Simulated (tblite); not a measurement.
# Geometry relaxation, with input and output: C6H12F (part 1 of 4)

- system: C6H12F, multiplicity 2
- method: GFN2-xTB geometry optimisation, gas phase (tblite 0.8.0)

It belongs to a series of runs on one base structure; here: H removed from sp3 C.

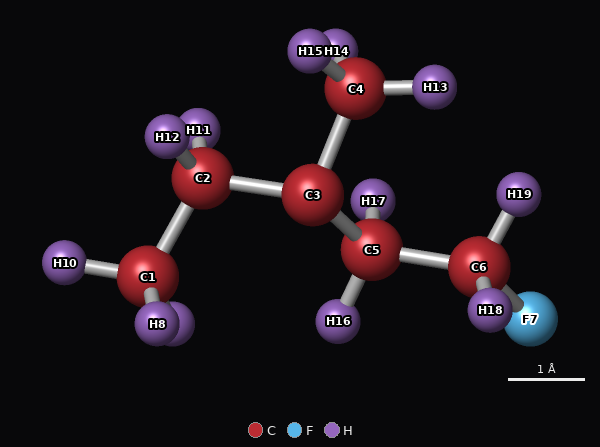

The structure as given in the input (ball-and-stick view, seen at a tilt; atoms are numbered from 1 in the order of the input). Bond lengths as drawn: C–C 1.48 to 1.55 Å, C–F 1.40 Å and C–H 1.09 to 1.13 Å.

Input
```
{"job": {"kind": "relax", "xc": "GFN2-xTB", "basis": "xTB"}, "charge": 0, "multiplicity": 2}
C     -1.860500    -1.465100     0.474200
C     -1.532500    -0.054100     0.052400
C     -0.137200     0.372000     0.563800
C      0.017300     1.805500     0.044300
C      0.955000    -0.432600    -0.040100
C      2.333900    -0.070400     0.384800
F      3.309500    -0.868300    -0.231500
H     -1.708700    -1.592900     1.589000
H     -1.260500    -2.246400    -0.007600
H     -2.962900    -1.655500     0.339100
H     -1.637800     0.123400    -1.021100
H     -2.252300     0.621300     0.569000
H      0.976900     2.247100     0.296400
H     -0.234400     1.770900    -1.037900
H     -0.813400     2.379000     0.558000
H      0.825500    -1.529300     0.060900
H      0.926400    -0.239000    -1.154200
H      2.486100    -0.130300     1.503900
H      2.559900     0.974200     0.079700
```

The first line tells a small driver script what to run in tblite; the rest is the geometry in Å.

Hardware: 1 CPU thread, shared host.

Command:
```bash
OMP_NUM_THREADS=1 python <driver script> task.json out
```

What the program printed
```
step      E/eV     max force
  0    -642.08309    3.218
  1    -642.44561    1.764
  2    -642.56323    0.762
  3    -642.61883    0.675
  4    -642.66969    0.722
  5    -642.71855    0.675
  6    -642.77513    0.671
  7    -642.81502    0.433
  8    -642.84461    0.463
  9    -642.86912    0.594
 10    -642.88911    0.559
 11    -642.90379    0.348
 12    -642.91244    0.175
 13    -642.91799    0.214
 14    -642.92350    0.216
 15    -642.92946    0.218
 16    -642.93454    0.219
 17    -642.93849    0.197
 18    -642.94203    0.157
 19    -642.94599    0.175
 20    -642.95020    0.154
 21    -642.95355    0.120
 22    -642.95591    0.124
 23    -642.95781    0.112
 24    -642.95985    0.118
 25    -642.96222    0.121
 26    -642.96452    0.094
 27    -642.96626    0.092
 28    -642.96759    0.087
 29    -642.96902    0.084
 30    -642.97069    0.098
 31    -642.97241    0.085
 32    -642.97399    0.073
 33    -642.97542    0.084
 34    -642.97700    0.087
 35    -642.97890    0.111
 36    -642.98098    0.122
 37    -642.98309    0.113
 38    -642.98526    0.110
 39    -642.98750    0.116
 40    -642.98967    0.112
 41    -642.99150    0.099
 42    -642.99281    0.067
 43    -642.99388    0.075
 44    -642.99488    0.070
 45    -642.99557    0.072
 46    -642.99604    0.063
 47    -642.99648    0.060
 48    -642.99708    0.052
 49    -642.99746    0.045
 50    -642.99788    0.043
 51    -642.99818    0.044
 52    -642.99855    0.043
 53    -642.99900    0.043
 54    -642.99942    0.043
 55    -642.99966    0.030
 56    -642.99980    0.027
 57    -642.99991    0.024
 58    -643.00003    0.023
 59    -643.00015    0.022
 60    -643.00026    0.023
 61    -643.00036    0.027
 62    -643.00047    0.028
 63    -643.00059    0.026
 64    -643.00070    0.026
 65    -643.00083    0.029
 66    -643.00097    0.031
 67    -643.00113    0.034
 68    -643.00132    0.034
 69    -643.00154    0.034
 70    -643.00177    0.034
 71    -643.00201    0.034
 72    -643.00227    0.045
 73    -643.00260    0.057
 74    -643.00306    0.068
 75    -643.00369    0.072
 76    -643.00447    0.067
 77    -643.00536    0.080
 78    -643.00594    0.097
 79    -643.00612    0.176
 80    -643.00774    0.045
 81    -643.00839    0.045
 82    -643.00953    0.075
 83    -643.00980    0.046
 84    -643.01062    0.039
 85    -643.01140    0.091
 86    -643.01206    0.062
 87    -643.01243    0.060
 88    -643.01275    0.054
 89    -643.01303    0.041
 90    -643.01333    0.052
 91    -643.01395    0.070
 92    -643.01449    0.053
 93    -643.01514    0.104
 94    -643.01573    0.121
 95    -643.01651    0.074
 96    -643.01716    0.056
 97    -643.01829    0.082
 98    -643.01894    0.070
 99    -643.01987    0.064
100    -643.02065    0.100
101    -643.02126    0.047
102    -643.02186    0.096
103    -643.02257    0.055
104    -643.02319    0.037
105    -643.02349    0.055
106    -643.02382    0.036
107    -643.02407    0.041
108    -643.02405    0.104
109    -643.02442    0.040
110    -643.02457    0.028
111    -643.02498    0.032
112    -643.02521    0.060
113    -643.02557    0.065
114    -643.02637    0.053
115    -643.02769    0.075
116    -643.02783    0.230
117    -643.02772    0.206
118    -643.03014    0.139
119    -643.03205    0.117
120    -643.03458    0.127
121    -643.02600    0.440
122    -643.04035    0.107
123    -643.04377    0.105
124    -643.04349    0.488
125    -643.05256    0.102
126    -643.05564    0.117
127    -643.05686    0.406
128    -643.06351    0.140
129    -643.06648    0.123
130    -643.07490    0.234
131    -643.07851    0.097
132    -643.08128    0.110
133    -643.08324    0.274
134    -643.08795    0.105
135    -643.08980    0.085
136    -643.09286    0.190
137    -643.09455    0.091
138    -643.09585    0.070
139    -643.09886    0.087
140    -643.10075    0.107
141    -643.10195    0.091
142    -643.10369    0.084
143    -643.10625    0.093
144    -643.10790    0.087
145    -643.10919    0.106
146    -643.11027    0.074
147    -643.11105    0.058
148    -643.11151    0.052
149    -643.11200    0.050
150    -643.11257    0.040
151    -643.11283    0.031
152    -643.11305    0.035
153    -643.11325    0.035
154    -643.11346    0.035
155    -643.11368    0.041
156    -643.11393    0.036
157    -643.11420    0.040
158    -643.11445    0.039
159    -643.11465    0.035
160    -643.11479    0.029
161    -643.11490    0.023
162    -643.11501    0.019
163    -643.11512    0.020
164    -643.11524    0.027
165    -643.11537    0.028
166    -643.11550    0.028
167    -643.11564    0.030
168    -643.11579    0.037
169    -643.11597    0.035
170    -643.11615    0.034
171    -643.11630    0.022
172    -643.11643    0.018
173    -643.11656    0.022
174    -643.11669    0.021
175    -643.11681    0.024
176    -643.11692    0.025
177    -643.11703    0.022
178    -643.11715    0.029
179    -643.11730    0.035
180    -643.11744    0.027
181    -643.11754    0.030
182    -643.11762    0.017
183    -643.11768    0.014
184    -643.11773    0.011
185    -643.11775    0.008
```

Trajectory as extended XYZ (Å, eV, eV/Å), 43 of the 186 frames kept, from step=0 to step=185
```
19
Properties=species:S:1:pos:R:3:forces:R:3 step=0 energy=-642.08309
C    -1.8605   -1.4651    0.4742   -1.1850  -0.9090   1.2210
C    -1.5325   -0.0541    0.0524    0.2910   0.2800   1.9690
C    -0.1372    0.3720    0.5638   -0.7080   0.9240  -3.0000
C     0.0173    1.8055    0.0443   -1.5490   0.1730   1.5200
C     0.9550   -0.4326   -0.0401   -0.0340  -1.4950  -0.9760
C     2.3339   -0.0704    0.3848    1.4470   0.7310   0.9120
F     3.3095   -0.8683   -0.2315   -0.7340   0.4120   0.4850
H    -1.7087   -1.5929    1.5890    0.0180   0.2710  -1.1290
H    -1.2605   -2.2464   -0.0076   -0.3850   0.3650  -0.0690
H    -2.9629   -1.6555    0.3391    1.1130  -0.0530  -0.2080
H    -1.6378    0.1234   -1.0211    0.1120  -0.2580   0.0590
H    -2.2523    0.6213    0.5690    0.2260  -0.3300  -0.4070
H     0.9769    2.2471    0.2964   -0.2340   0.0970  -0.3260
H    -0.2344    1.7709   -1.0379    0.5760   0.4420   0.6450
H    -0.8134    2.3790    0.5580    1.0290  -0.1150  -0.6690
H     0.8255   -1.5293    0.0609   -0.0290   0.4680   0.2170
H     0.9264   -0.2390   -1.1542   -0.0680  -0.2600   0.6400
H     2.4861   -0.1303    1.5039   -0.0500  -0.2340  -0.9910
H     2.5599    0.9742    0.0797    0.1640  -0.5080   0.1060
19
Properties=species:S:1:pos:R:3:forces:R:3 step=4 energy=-642.66969
C    -1.8850   -1.4852    0.5113   -0.0510  -0.0230   0.0740
C    -1.5384   -0.0711    0.1078   -0.0490   0.1210  -0.0850
C    -0.1519    0.3814    0.4165   -0.0180   0.0570   0.4450
C    -0.0190    1.8210    0.0785   -0.0470   0.1010  -0.0420
C     0.9711   -0.4604   -0.0764   -0.1170  -0.0120  -0.1580
C     2.3531   -0.0497    0.3992   -0.0250  -0.0190  -0.0260
F     3.2875   -0.8550   -0.2022    0.1660  -0.1160  -0.0070
H    -1.7041   -1.5905    1.5714   -0.0060  -0.1470   0.2550
H    -1.2934   -2.2215   -0.0144    0.0600  -0.1040  -0.1370
H    -2.9329   -1.6724    0.3169   -0.1550  -0.1230  -0.0390
H    -1.6423    0.0810   -0.9767   -0.3180  -0.3130  -0.1590
H    -2.2544    0.6166    0.5635    0.0110   0.0000   0.1300
H     0.9483    2.2508    0.2797    0.1650   0.1020   0.1670
H    -0.1906    1.8367   -0.9955    0.0420   0.6000  -0.3990
H    -0.7926    2.4132    0.5484   -0.0590   0.1560   0.1290
H     0.8190   -1.5265    0.0877    0.0150   0.0460   0.1570
H     0.9417   -0.2755   -1.1543    0.3230  -0.3730  -0.4380
H     2.4895   -0.1517    1.4770   -0.0600  -0.0560   0.0930
H     2.5847    0.9679    0.0846    0.1240   0.1020   0.0410
19
Properties=species:S:1:pos:R:3:forces:R:3 step=9 energy=-642.86912
C    -1.8988   -1.5097    0.5452    0.1540   0.1150  -0.1320
C    -1.5601   -0.0809    0.1206   -0.0150  -0.0790  -0.1870
C    -0.1601    0.4163    0.3437    0.0580  -0.0460  -0.5890
C    -0.0286    1.8821    0.0596    0.1760   0.0120  -0.0660
C     0.9726   -0.4559   -0.1328    0.1370   0.1250   0.1170
C     2.3583   -0.0498    0.3893   -0.1000  -0.0460  -0.0480
F     3.3096   -0.8693   -0.1772   -0.0100  -0.0120  -0.0250
H    -1.7142   -1.6424    1.6091   -0.0650  -0.1130  -0.0910
H    -1.3091   -2.2179   -0.0332    0.0720  -0.0490   0.1780
H    -2.9432   -1.7158    0.3108    0.0420   0.0580   0.2150
H    -1.7433   -0.0376   -0.9717   -0.0980   0.1310   0.1520
H    -2.2572    0.6159    0.5972    0.0400  -0.0700  -0.0430
H     0.9500    2.2721    0.3265   -0.0160  -0.0100   0.1250
H    -0.1453    2.0597   -1.0229   -0.0540   0.0160   0.1500
H    -0.7867    2.4712    0.5729   -0.0020  -0.1030   0.0030
H     0.8145   -1.5010    0.1484   -0.0750   0.1120  -0.0070
H     1.0379   -0.4205   -1.2411   -0.0780  -0.0130   0.2550
H     2.4603   -0.1790    1.4719   -0.1390   0.0350  -0.0080
H     2.6336    0.9717    0.1066   -0.0280  -0.0630   0.0000
19
Properties=species:S:1:pos:R:3:forces:R:3 step=13 energy=-642.91799
C    -1.8858   -1.5115    0.5453    0.0330  -0.0490   0.0380
C    -1.5618   -0.0863    0.1007    0.0270   0.0130  -0.0310
C    -0.1598    0.4313    0.2480   -0.0250  -0.0010   0.0860
C    -0.0149    1.9053    0.0459   -0.0580  -0.0360   0.0270
C     0.9830   -0.4481   -0.1436   -0.0630  -0.1030  -0.0680
C     2.3577   -0.0535    0.3858   -0.0060   0.0380   0.0400
F     3.3127   -0.8766   -0.1719   -0.0620  -0.0010   0.0560
H    -1.7238   -1.6743    1.6070    0.1360   0.1230   0.0370
H    -1.2962   -2.2311   -0.0136    0.0400  -0.0710   0.0060
H    -2.9370   -1.7184    0.3442    0.0540   0.0440  -0.0170
H    -1.8052   -0.0521   -0.9705   -0.1240   0.1160  -0.1310
H    -2.2471    0.6037    0.6027    0.0640  -0.0030  -0.0070
H     0.9550    2.2777    0.3663   -0.0110  -0.0460  -0.0210
H    -0.1381    2.1453   -1.0186    0.0760   0.0730   0.0040
H    -0.7814    2.4639    0.5819   -0.0260  -0.0960   0.0320
H     0.7990   -1.4747    0.1716   -0.0760  -0.0670   0.0600
H     1.0636   -0.4738   -1.2410    0.0270   0.0240  -0.1070
H     2.4254   -0.1817    1.4696   -0.0030   0.0050   0.0370
H     2.6448    0.9641    0.1130   -0.0060   0.0370  -0.0410
19
Properties=species:S:1:pos:R:3:forces:R:3 step=18 energy=-642.94203
C    -1.8607   -1.5139    0.5443    0.0150   0.0830  -0.0500
C    -1.5620   -0.0888    0.0697   -0.0240   0.0310   0.0040
C    -0.1638    0.4286    0.2105   -0.0080  -0.0370  -0.1150
C    -0.0154    1.9033    0.0453    0.0190  -0.0170  -0.0070
C     0.9756   -0.4612   -0.1577    0.0140   0.0270   0.0090
C     2.3431   -0.0516    0.3902   -0.0400  -0.0400  -0.0280
F     3.2989   -0.8823   -0.1507    0.0430  -0.0390   0.0380
H    -1.6795   -1.6415    1.6101    0.0870   0.1220  -0.0480
H    -1.2787   -2.2571    0.0039   -0.0230   0.0590  -0.0200
H    -2.9148   -1.7094    0.3607   -0.0030  -0.0970   0.0170
H    -1.8644   -0.0191   -0.9934    0.0710  -0.0640   0.0970
H    -2.2240    0.5966    0.6055   -0.0510   0.0050   0.0420
H     0.9524    2.2624    0.3837   -0.0010  -0.0110   0.0600
H    -0.1154    2.1965   -1.0096   -0.0090  -0.0240   0.0260
H    -0.7916    2.4270    0.5978   -0.0330   0.0420   0.0230
H     0.7706   -1.4772    0.1885    0.0440   0.0220  -0.0940
H     1.0778   -0.4927   -1.2572   -0.0050  -0.0720   0.0530
H     2.4037   -0.1735    1.4763   -0.0360   0.0440  -0.0050
H     2.6381    0.9630    0.1049   -0.0610  -0.0330  -0.0020
19
Properties=species:S:1:pos:R:3:forces:R:3 step=22 energy=-642.95591
C    -1.8443   -1.5042    0.5398   -0.0030  -0.0160   0.0260
C    -1.5711   -0.0830    0.0543    0.0070   0.0160  -0.0040
C    -0.1703    0.4294    0.1583    0.0200   0.0140   0.0200
C    -0.0162    1.9069    0.0464    0.0100   0.0020   0.0270
C     0.9716   -0.4677   -0.1741   -0.0010  -0.0580  -0.0290
C     2.3294   -0.0592    0.3889    0.0200   0.0290   0.0200
F     3.2984   -0.8956   -0.1204   -0.0180  -0.0060   0.0340
H    -1.6236   -1.5869    1.6007   -0.0060  -0.0410   0.0210
H    -1.2708   -2.2572    0.0062    0.0670   0.0840  -0.0620
H    -2.8965   -1.7300    0.3782   -0.0050  -0.0100   0.1040
H    -1.8991   -0.0196   -0.9950   -0.0100   0.0120  -0.0560
H    -2.2193    0.5941    0.6199   -0.0210   0.0100  -0.0460
H     0.9478    2.2474    0.4151   -0.0100   0.0070   0.0470
H    -0.0974    2.2431   -0.9972   -0.0220  -0.0260   0.0350
H    -0.8009    2.4096    0.6117    0.0280   0.0230  -0.0430
H     0.7609   -1.4761    0.1806   -0.0180  -0.0800  -0.0010
H     1.0959   -0.5368   -1.2665   -0.0030   0.0130  -0.0620
H     2.3754   -0.1574    1.4772   -0.0570  -0.0040   0.0340
H     2.6202    0.9524    0.0986    0.0220   0.0330  -0.0650
19
Properties=species:S:1:pos:R:3:forces:R:3 step=26 energy=-642.96452
C    -1.8320   -1.4967    0.5406    0.0190   0.0130   0.0200
C    -1.5766   -0.0760    0.0412   -0.0330  -0.0350  -0.0010
C    -0.1705    0.4255    0.1369   -0.0410  -0.0470   0.0570
C    -0.0117    1.9040    0.0550   -0.0040  -0.0190   0.0110
C     0.9686   -0.4828   -0.1879   -0.0180   0.0500  -0.0060
C     2.3198   -0.0591    0.3905   -0.0660  -0.0270  -0.0390
F     3.2945   -0.9052   -0.0909    0.0040   0.0100   0.0550
H    -1.5871   -1.5623    1.5979    0.0410  -0.0760  -0.0020
H    -1.2490   -2.2320   -0.0083   -0.0320   0.0220   0.0060
H    -2.8853   -1.7449    0.4184    0.0440   0.0230   0.0110
H    -1.9149   -0.0132   -1.0069    0.0080  -0.0180   0.0090
H    -2.2228    0.5973    0.6135    0.0110   0.0450  -0.0590
H     0.9442    2.2399    0.4467    0.0160   0.0110  -0.0080
H    -0.0929    2.2532   -0.9819    0.0690   0.0120  -0.0380
H    -0.8028    2.4041    0.6108   -0.0220  -0.0070   0.0410
H     0.7534   -1.4939    0.1681    0.0300   0.0650  -0.0230
H     1.1014   -0.5544   -1.2816   -0.0030   0.0170   0.0220
H     2.3428   -0.1438    1.4836   -0.0240   0.0480  -0.0770
H     2.6110    0.9494    0.0773    0.0020  -0.0850   0.0190
19
Properties=species:S:1:pos:R:3:forces:R:3 step=31 energy=-642.97241
C    -1.8178   -1.4891    0.5493   -0.0100  -0.0380   0.0000
C    -1.5859   -0.0730    0.0342    0.0290   0.0230   0.0210
C    -0.1790    0.4206    0.1293    0.0350   0.0770  -0.0020
C    -0.0108    1.8996    0.0656    0.0210   0.0450   0.0000
C     0.9586   -0.4859   -0.2047    0.0200   0.0060   0.0010
C     2.3005   -0.0637    0.3831    0.0680   0.0370   0.0340
F     3.2905   -0.9185   -0.0476   -0.0470  -0.0560  -0.0030
H    -1.5371   -1.5665    1.5971    0.0290   0.0040  -0.0090
H    -1.2406   -2.2075   -0.0237   -0.0210  -0.0750  -0.0150
H    -2.8680   -1.7535    0.4573   -0.0330   0.0180   0.0060
H    -1.9232   -0.0212   -1.0141    0.0090  -0.0620  -0.0160
H    -2.2289    0.6163    0.5888   -0.0210  -0.0030   0.0190
H     0.9411    2.2335    0.4714    0.0040  -0.0390   0.0260
H    -0.0633    2.2612   -0.9710    0.0000  -0.0080   0.0220
H    -0.8074    2.3976    0.6194    0.0210  -0.0270  -0.0430
H     0.7538   -1.4963    0.1511   -0.0390  -0.0260  -0.0050
H     1.1004   -0.5595   -1.2950   -0.0470   0.0420  -0.0440
H     2.3010   -0.1167    1.4750   -0.0360   0.0200   0.0550
H     2.6063    0.9319    0.0574    0.0190   0.0630  -0.0470
```

Timing: the GFN2-xTB geometry optimisation behind this (19 atoms in its input) took 1.2 s on one thread of AMD EPYC 7B13, with a peak memory of 0.18 GiB. The machine was shared with other jobs.
